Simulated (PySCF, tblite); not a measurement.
# C₂H₁₀Ge₂OSe: geometry, infrared bands and NMR shifts

Aim: predict the infrared bands and NMR shifts of C₂H₁₀Ge₂OSe (`CO[CH2][GeH2][Se][GeH3]`).

Programs: tblite 0.8.0 and PySCF 2.14.0, with density-fitted response routines of our own. Each step states its level of theory. These are calculated values for one molecule in the gas phase, unless marked as measured. Atoms are numbered from 0 throughout.

### Step 1. Starting geometry

16 atoms, charge 0, multiplicity 1; geometry from: force field or distance geometry start.

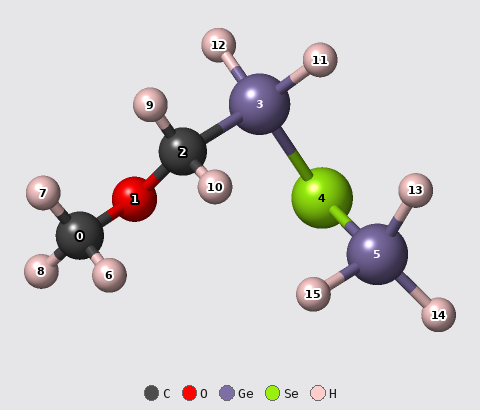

As it starts; carbon dark grey, oxygen red, germanium purple, selenium green, hydrogen pink, atoms numbered.

### Step 2. Geometry optimisation with GFN2-xTB

The job: settings as JSON, then the geometry in Å.

```
{"job": {"kind": "relax", "xc": "GFN2-xTB", "basis": "xTB"}, "charge": 0, "multiplicity": 1}
C      2.275800     1.218600    -0.785600
O      1.577500     0.011300    -0.589700
C      0.828400     0.094600     0.605000
Ge    -0.165800    -1.554000     0.832500
Se    -1.376300    -2.071000    -1.109500
Ge    -2.727800    -0.158700    -0.832300
H      1.556400     2.067700    -0.934300
H      2.969200     1.444700     0.060300
H      2.880100     1.129600    -1.707200
H      1.469900     0.235300     1.494900
H      0.076000     0.924800     0.539800
H     -1.143100    -1.421300     2.039500
H      0.832800    -2.706400     1.137400
H     -3.263300    -0.119800     0.618300
H     -3.912100    -0.202400    -1.824000
H     -1.885300     1.115900    -1.093700
```

Started as:

```bash
$ OMP_NUM_THREADS=1 python probes_run.py task.json out
```

This one command runs all jobs of the session in turn.

What it wrote:

```text
step      E/eV     max force
  0    -557.65062    1.213
  1    -557.72008    0.660
  2    -557.76921    0.355
  3    -557.78118    0.266
  4    -557.79899    0.262
  5    -557.80376    0.226
  6    -557.80954    0.172
  7    -557.81376    0.231
  8    -557.81868    0.205
  9    -557.82210    0.127
 10    -557.82464    0.106
 11    -557.82653    0.115
 12    -557.82826    0.132
 13    -557.82996    0.135
 14    -557.83207    0.127
 15    -557.83472    0.138
 16    -557.83740    0.117
 17    -557.83927    0.097
 18    -557.84023    0.081
 19    -557.84094    0.076
 20    -557.84187    0.091
 21    -557.84305    0.123
 22    -557.84437    0.113
 23    -557.84567    0.097
 24    -557.84696    0.102
 25    -557.84824    0.134
 26    -557.84958    0.163
 27    -557.85099    0.141
 28    -557.85235    0.093
 29    -557.85349    0.085
 30    -557.85433    0.065
 31    -557.85492    0.067
 32    -557.85532    0.044
 33    -557.85556    0.031
 34    -557.85571    0.030
 35    -557.85587    0.042
 36    -557.85607    0.045
 37    -557.85626    0.042
 38    -557.85640    0.030
 39    -557.85649    0.022
 40    -557.85657    0.023
 41    -557.85666    0.025
 42    -557.85674    0.026
 43    -557.85681    0.020
 44    -557.85688    0.022
 45    -557.85695    0.023
 46    -557.85704    0.026
 47    -557.85714    0.027
 48    -557.85724    0.025
 49    -557.85735    0.028
 50    -557.85747    0.039
 51    -557.85761    0.037
 52    -557.85774    0.028
 53    -557.85784    0.024
 54    -557.85793    0.023
 55    -557.85802    0.032
 56    -557.85814    0.032
 57    -557.85827    0.032
 58    -557.85838    0.024
 59    -557.85850    0.027
 60    -557.85865    0.034
 61    -557.85886    0.040
 62    -557.85911    0.040
 63    -557.85939    0.045
 64    -557.85969    0.045
 65    -557.86006    0.047
 66    -557.86052    0.075
 67    -557.86102    0.079
 68    -557.86144    0.051
 69    -557.86173    0.043
 70    -557.86198    0.041
 71    -557.86231    0.068
 72    -557.86274    0.084
 73    -557.86309    0.071
 74    -557.86339    0.051
 75    -557.86361    0.041
 76    -557.86382    0.028
 77    -557.86398    0.033
 78    -557.86431    0.055
 79    -557.86461    0.054
 80    -557.86486    0.041
 81    -557.86501    0.028
 82    -557.86513    0.030
 83    -557.86529    0.039
 84    -557.86553    0.039
 85    -557.86590    0.052
 86    -557.86640    0.057
 87    -557.86696    0.060
 88    -557.86772    0.079
 89    -557.86845    0.079
 90    -557.86939    0.072
 91    -557.86993    0.058
 92    -557.87040    0.062
 93    -557.87072    0.060
 94    -557.87160    0.061
 95    -557.87280    0.065
 96    -557.87493    0.112
 97    -557.87682    0.160
 98    -557.87690    0.276
 99    -557.87764    0.184
100    -557.88113    0.068
101    -557.88270    0.118
102    -557.88245    0.392
103    -557.88641    0.144
104    -557.88969    0.119
105    -557.90407    0.225
106    -557.91053    0.492
107    -557.92741    0.255
108    -557.94279    0.250
109    -557.94848    0.188
110    -557.95347    0.278
111    -557.95875    0.194
112    -557.96325    0.109
113    -557.96442    0.176
114    -557.96675    0.135
115    -557.96966    0.148
116    -557.97378    0.145
117    -557.98235    0.180
118    -557.98671    0.167
119    -557.99285    0.147
120    -557.99698    0.155
121    -558.00092    0.207
122    -558.00522    0.210
123    -558.01157    0.193
124    -558.01793    0.169
125    -558.02318    0.171
126    -558.02594    0.197
127    -558.02904    0.121
128    -558.03234    0.105
129    -558.03532    0.100
130    -558.03684    0.067
131    -558.03791    0.054
132    -558.03873    0.049
133    -558.03947    0.068
134    -558.04020    0.077
135    -558.04085    0.066
136    -558.04139    0.049
137    -558.04187    0.065
138    -558.04237    0.048
139    -558.04295    0.051
140    -558.04370    0.070
141    -558.04473    0.066
142    -558.04586    0.081
143    -558.04689    0.084
144    -558.04797    0.086
145    -558.04912    0.111
146    -558.05100    0.113
147    -558.05360    0.142
148    -558.05595    0.151
149    -558.05745    0.106
150    -558.05912    0.095
151    -558.06047    0.093
152    -558.06091    0.121
153    -558.06244    0.086
154    -558.06333    0.069
155    -558.06464    0.072
156    -558.06531    0.055
157    -558.06596    0.055
158    -558.06649    0.057
159    -558.06711    0.064
160    -558.06792    0.085
161    -558.06885    0.092
162    -558.06978    0.078
163    -558.06994    0.143
164    -558.07081    0.087
165    -558.07141    0.042
166    -558.07174    0.033
167    -558.07207    0.044
168    -558.07227    0.035
169    -558.07244    0.041
170    -558.07261    0.022
171    -558.07276    0.030
172    -558.07293    0.037
173    -558.07308    0.033
174    -558.07320    0.025
175    -558.07325    0.020
176    -558.07329    0.014
177    -558.07332    0.015
178    -558.07336    0.016
179    -558.07341    0.015
180    -558.07346    0.021
181    -558.07354    0.023
182    -558.07365    0.027
183    -558.07375    0.019
184    -558.07383    0.019
185    -558.07390    0.020
186    -558.07397    0.023
187    -558.07407    0.034
188    -558.07418    0.039
189    -558.07431    0.036
190    -558.07443    0.023
191    -558.07454    0.024
192    -558.07462    0.021
193    -558.07468    0.027
194    -558.07477    0.023
195    -558.07489    0.022
196    -558.07497    0.018
197    -558.07508    0.024
198    -558.07518    0.029
199    -558.07530    0.030
200    -558.07542    0.030
201    -558.07554    0.026
202    -558.07562    0.018
203    -558.07567    0.012
204    -558.07569    0.009
```

Along the way: (not every step is listed)

```csv
step,energy from step 0 (eV),largest force (eV/Å)
0,0.0000,1.2130
1,-0.0695,0.6605
2,-0.1186,0.3548
3,-0.1306,0.2657
4,-0.1484,0.2622
5,-0.1531,0.2259
6,-0.1589,0.1719
7,-0.1631,0.2306
8,-0.1681,0.2054
27,-0.2004,0.1410
46,-0.2064,0.0260
65,-0.2094,0.0469
84,-0.2149,0.0394
103,-0.2358,0.1436
122,-0.3546,0.2103
141,-0.3941,0.0656
160,-0.4173,0.0850
179,-0.4228,0.0148
198,-0.4246,0.0290
199,-0.4247,0.0302
200,-0.4248,0.0300
201,-0.4249,0.0263
202,-0.4250,0.0181
203,-0.4250,0.0116
204,-0.4251,0.0092
```

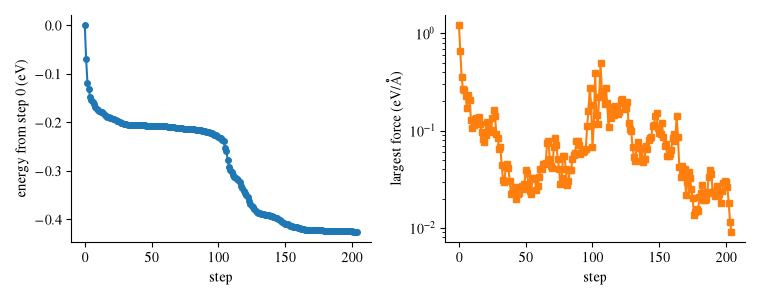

Energy and force, step by step.

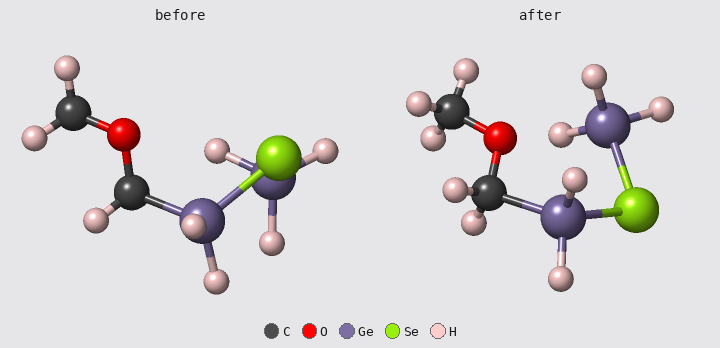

The geometry before (left) and after (right).

Distances of close pairs at the start and the end, largest changes first:

```csv
bond,before (Å),after (Å),change (Å)
Ge5–H15,1.550,1.496,-0.054
C2–Ge3,1.939,1.993,+0.054
Ge5–H13,1.547,1.501,-0.045
Ge3–H11,1.559,1.514,-0.045
Ge3–H12,1.555,1.514,-0.041
Ge5–H14,1.545,1.512,-0.034
C0–H6,1.123,1.096,-0.026
Ge3–Se4,2.346,2.322,-0.024
```

The end geometry stands in the next job.

### Step 3. Infrared spectrum with GFN2-xTB

The job: settings as JSON, then the geometry in Å.

```
{"job": {"kind": "ir", "xc": "GFN2-xTB", "basis": "xTB"}, "charge": 0, "multiplicity": 1}
C      1.387045     1.500683    -0.616416
O      0.670451     0.331588    -0.304338
C      0.834590    -0.094224     1.029832
Ge    -0.190282    -1.800058     1.138785
Se    -2.353803    -1.473856     0.362484
Ge    -1.919770    -0.010368    -1.414461
H      1.086688     2.330155     0.034534
H      2.465196     1.335405    -0.509522
H      1.152734     1.744750    -1.650898
H      1.895437    -0.267031     1.252738
H      0.463152     0.663106     1.732791
H     -0.269060    -2.306407     2.562921
H      0.543772    -2.846949     0.328622
H     -1.727933     1.412732    -0.976027
H     -3.217576    -0.046330    -2.188945
H     -0.828240    -0.464251    -2.330647
```

What it wrote:

```text
mode    cm-1     km/mol
  1      22.2      0.57
  2      64.2      0.95
  3      90.2      0.60
  4     103.8      0.60
  5     122.9      6.31
  6     192.0      3.94
  7     230.5      2.22
  8     249.1      8.96
  9     260.0     13.42
 10     300.1      1.41
 11     335.5     13.54
 12     391.9     45.92
 13     461.2     51.17
 14     518.3     17.62
 15     562.3      6.69
 16     614.5    251.98
 17     650.9    160.49
 18     731.5    706.69
 19     785.5    201.79
 20     805.9    242.57
 21     830.2    146.51
 22     867.8    153.52
 23     966.6     27.78
 24    1098.5     65.84
 25    1134.5      0.66
 26    1147.4      1.35
 27    1180.8     32.26
 28    1251.9     13.10
 29    1403.6      0.10
 30    1462.8      3.63
 31    1464.1      6.30
 32    1484.2      4.03
 33    1858.6    240.65
 34    1888.3    183.75
 35    1929.5    454.05
 36    1970.4    401.21
 37    2026.3    439.56
 38    2853.7     61.16
 39    2880.5     31.98
 40    2915.5     37.01
 41    2933.7     49.40
 42    3025.1     10.54
```

The strongest bands and the atoms that carry them (share of the mass-weighted mode):

```csv
cm⁻¹,km/mol,atoms
614,252.0,"H12 40 %, H11 34 %"
732,706.7,"H14 34 %, H13 30 %, H15 30 %"
786,201.8,"H10 29 %, H9 28 %, C2 19 %, H12 13 %"
806,242.6,"H11 48 %, H12 46 %"
1859,240.7,"H12 58 %, H11 41 %"
1930,454.1,"H11 57 %, H12 40 %"
1970,401.2,"H13 56 %, H14 36 %"
2026,439.6,"H15 78 %, H13 17 %"
```

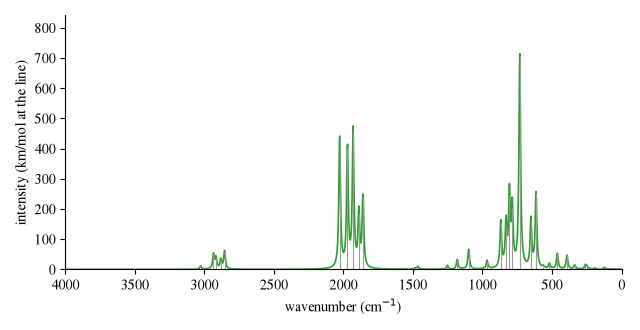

The infrared spectrum from these modes, unscaled. Lines are broadened to a width of 14 cm⁻¹ (Lorentzian).

### Step 4. Shielding tensors: PBE0/pcSseg-1

The job, as its differences from that of step 3:

```diff
@@ -1,2 +1,2 @@
-{"job": {"kind": "ir", "xc": "GFN2-xTB", "basis": "xTB"}, "charge": 0, "multiplicity": 1}
+{"job": {"kind": "nmr", "xc": "PBE0", "basis": "pcSseg-1"}, "charge": 0, "multiplicity": 1}
 C      1.387045     1.500683    -0.616416
```

Level: GIAO PBE0/pcSseg-1 NMR shielding, non-relativistic, gas phase.

What it wrote:

```text
coarse grid: 62424 points
cycle   1  E = -6711.1956877227  dE = -1.856e+00  |g| = 1.428e+00  |ddm| = 3.842e+00
cycle   2  E = -6711.1164999762  dE =  7.919e-02  |g| = 1.419e+00  |ddm| = 1.464e+00
cycle   3  E = -6711.3174673036  dE = -2.010e-01  |g| = 2.773e-01  |ddm| = 1.021e+00
cycle   4  E = -6711.3281634979  dE = -1.070e-02  |g| = 9.045e-02  |ddm| = 2.033e-01
cycle   5  E = -6711.3291884590  dE = -1.025e-03  |g| = 1.946e-02  |ddm| = 6.347e-02
cycle   6  E = -6711.3292395286  dE = -5.107e-05  |g| = 3.133e-03  |ddm| = 1.430e-02
cycle   7  E = -6711.3292405963  dE = -1.068e-06  |g| = 1.086e-03  |ddm| = 4.644e-03
final grid: 126496 points
cycle   8  E = -6711.3292686661  dE =  1.487e-07  |g| = 1.583e-03  |ddm| = 3.811e-03
cycle   9  E = -6711.3292681808  dE =  4.853e-07  |g| = 2.291e-03  |ddm| = 4.585e-03
cycle  10  E = -6711.3292692300  dE = -1.049e-06  |g| = 1.352e-04  |ddm| = 2.496e-03
cycle  11  E = -6711.3292692336  dE = -3.663e-09  |g| = 2.872e-05  |ddm| = 1.473e-04
cycle  12  E = -6711.3292692338  dE = -1.737e-10  |g| = 6.228e-06  |ddm| = 2.840e-05
converged SCF energy = -6711.3292692338

GIAO shielding tensors (ppm)
atom      isotropic    diamagn.    paramagn.     s11        s22        s33       span
  0 C      124.777     244.588    -119.811     93.138     97.233    183.961     90.823
  1 O      317.895     401.108     -83.213    301.070    307.169    345.446     44.375
  2 C      116.214     249.427    -133.213     76.648    102.445    169.549     92.901
  3 Ge    1437.952    2753.513   -1315.561   1312.622   1434.419   1566.815    254.193
  4 Se    2440.605    3001.518    -560.913   2283.058   2463.136   2575.621    292.564
  5 Ge    1505.692    2755.003   -1249.311   1390.165   1491.088   1635.824    245.659
  6 H       28.614      29.825      -1.211     24.422     26.265     35.155     10.733
  7 H       28.451      29.096      -0.646     24.219     25.713     35.421     11.203
  8 H       27.855      30.108      -2.253     22.936     25.855     34.774     11.837
  9 H       28.109      30.662      -2.553     23.267     27.493     33.569     10.302
 10 H       28.006      31.222      -3.217     23.527     27.252     33.238      9.711
 11 H       26.998      27.793      -0.795     19.663     21.486     39.847     20.184
 12 H       26.704      28.405      -1.701     19.519     21.425     39.168     19.649
 13 H       27.242      30.348      -3.105     20.294     23.124     38.310     18.016
 14 H       27.366      28.314      -0.947     19.268     22.287     40.543     21.275
 15 H       27.020      29.965      -2.945     20.187     23.127     37.745     17.557
```

It took 62 s on 1 thread of Arm Neoverse V1, shared host; peak memory 1.1 GiB.

The references, computed at this level on geometries of the same kind, shield at (ppm): 1H TMS 31.72, 13C TMS 186.9, 17O H2O 336.1, 77Se Me2Se 1758, 73Ge GeMe4 1331. Their shielding less the atom's gives the shift. The references are single molecules in the gas phase, so shifts against H2O, NH3, PH3, H3PO4 or CFCl3 are not on the usual liquid scales and can be off by tens of ppm. Atoms listed in one row are averaged.

```csv
atoms,environment,σ (ppm),δ (ppm)
C2,sp3 CH2 bonded to Ge and O,116.2,70.7
C0,methyl carbon bonded to O,124.8,62.1
"H11, H12","hydrogen on a germanium bonded to C, Se",26.85,4.87
"H13, H14, H15",hydrogen on a germanium bonded to Se,27.21,4.51
"H9, H10",hydrogen on an sp3 CH2 bonded to Ge and O,28.06,3.66
"H6, H7, H8",hydrogen on a methyl carbon bonded to O,28.31,3.41
O1,ether oxygen,317.9,18.2
Ge3,"germanium bonded to C, Se, 2 H",1438,-107
Ge5,"germanium bonded to Se, 3 H",1506,-175
Se4,selenium bonded to 2 Ge,2441,-682
```

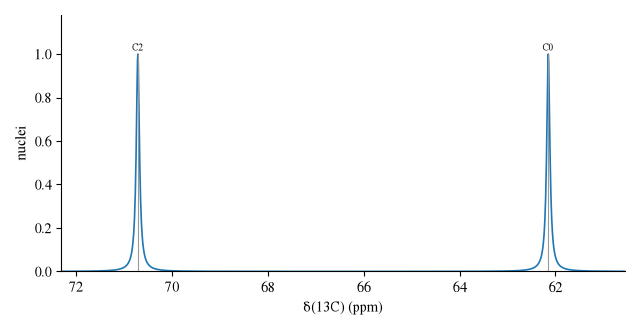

13C lines at the computed shifts, without couplings. Lines are broadened to a width of 0.08 ppm (Lorentzian).

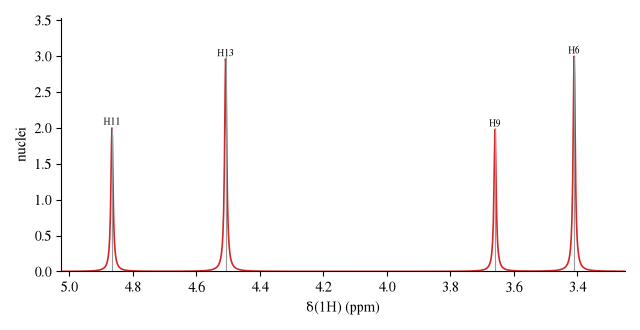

1H lines at the computed shifts, without couplings. Lines are broadened to a width of 0.01 ppm (Lorentzian).

Charges from the same density, by scheme (e):

```csv
atoms,Mulliken,IAO,Hirshfeld,ESP fit
C0,-0.01,-0.20,-0.04,-0.40
O1,-0.55,-0.38,-0.11,-0.05
C2,-0.20,-0.29,-0.08,-0.27
Ge3,0.45,0.54,0.29,0.18
Se4,-0.52,-0.30,-0.15,-0.21
Ge5,0.27,0.40,0.25,0.08
```

ESP fit charges:

C0 -0.40; O1 -0.05; C2 -0.27; Ge3 0.18; Se4 -0.21; Ge5 0.08; H6 0.15; H7 0.14; H8 0.18; H9 0.15; H10 0.12; H11 0.00; H12 -0.03; H13 -0.01; H14 -0.01; H15 -0.02

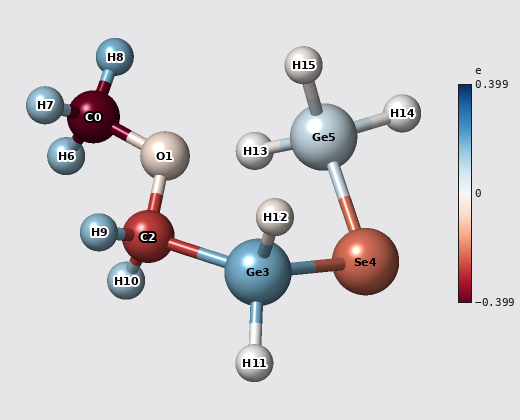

ESP fit charges, as colours on the atoms.

Mayer bond orders: C0–O1 0.91, O1–C2 0.89, C2–Ge3 0.89, Ge3–Se4 0.98, Se4–Ge5 0.93.

### Step 5. Outcome

| quantity | value |
| --- | --- |
| strongest single infrared mode (GFN2-xTB) | 732 cm⁻¹, 707 km/mol |
| zero-point energy (GFN2-xTB) | 65.9 kcal/mol |
| 13C shifts against TMS (PBE0/pcSseg-1) | 70.7, 62.1 ppm |
| 1H shifts against TMS (PBE0/pcSseg-1, means over atoms taken as alike) | 4.87, 4.51, 3.66, 3.41 ppm |
| 17O shifts against H2O (PBE0/pcSseg-1) | 18.2 ppm |
| 73Ge shifts against GeMe4 (PBE0/pcSseg-1) | -107, -175 ppm |
| 77Se shifts against Me2Se (PBE0/pcSseg-1) | -682 ppm |

In words: Relaxing lowered the energy by 0.425 eV in 204 steps; the close pair that moved most is Ge5–H15, from 1.550 to 1.496 Å. All 42 modes are real, so the xTB geometry is a minimum. The strongest single mode, at 732 cm⁻¹, has its largest shares on H14, H13 and H15 (the list is cut at 3 atoms). GFN2-xTB is a fitted tight-binding method: band positions and strengths are rough. Its intensities can rank the bands wrongly. At PBE0/pcSseg-1: The widest tensor belongs to Se4: span 293 ppm, with a paramagnetic part of -561 ppm. Spin-orbit coupling is left out, which matters for shieldings and couplings at and beside the heavy atoms.
